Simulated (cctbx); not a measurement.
# Structure factors of PbSe: free atoms against the crystal

PbSe (space group Fm3̄m, No. 225); a = 6.209 Å. Static structure factors of the conventional cell, from a density by PBE in GPAW (a 450 eV cutoff and 5 × 5 × 5 k-points), are set against those of free spherical atoms at the same places. The geometry is the one relaxed with PBE.

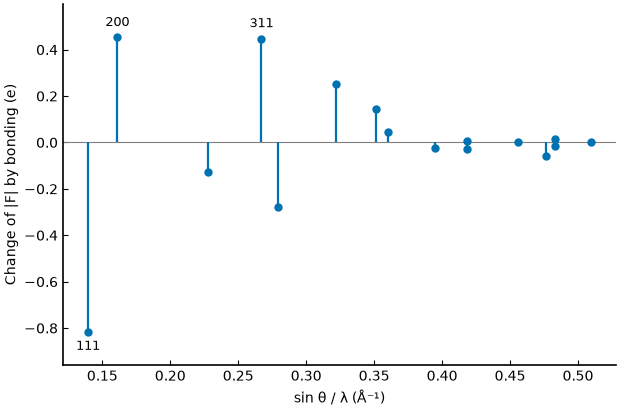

Among the reflections shown the largest change is on 111: |F| goes from 179.10 to 178.28 e, a change of −0.5 %. Past 0.32 Å⁻¹ no reflection shown changes by more than 0.26 e. The outer electrons, which bonding moves, are spread out in space, so they scatter to low angles; the compact cores rule the rest.

| reflection | d (Å) | free atoms (e) | crystal (e) | change (e) |
| --- | --- | --- | --- | --- |
| 111 | 3.585 | 179.10 | 178.28 | −0.817 |
| 200 | 3.104 | 405.47 | 405.92 | 0.453 |
| 220 | 2.195 | 372.44 | 372.31 | −0.126 |
| 311 | 1.872 | 159.20 | 159.65 | 0.448 |
| 222 | 1.792 | 348.98 | 348.69 | −0.280 |
| 400 | 1.552 | 330.58 | 330.83 | 0.253 |
| 331 | 1.424 | 145.47 | 145.61 | 0.145 |
| 420 | 1.388 | 315.36 | 315.40 | 0.043 |

Unless a measurement is named, the values are calculated.

Measured cost of this study's runs, whether or not they are used above (PbSe), on shared hosts:

| program | run | level | atoms | k-mesh | cutoff | hardware | wall time |
| --- | --- | --- | --- | --- | --- | --- | --- |
| GPAW | SCF and density | PBE | 2 | 5×5×5 | 450 eV | 4 MPI ranks of Arm Neoverse V2 | 4.6 s |
| cctbx | structure factors | – | – | – | – | 1 thread of Arm Neoverse V2 | 0.25 s |

Each time is that of one step. Some steps read the files of earlier runs, which need not all be listed here.
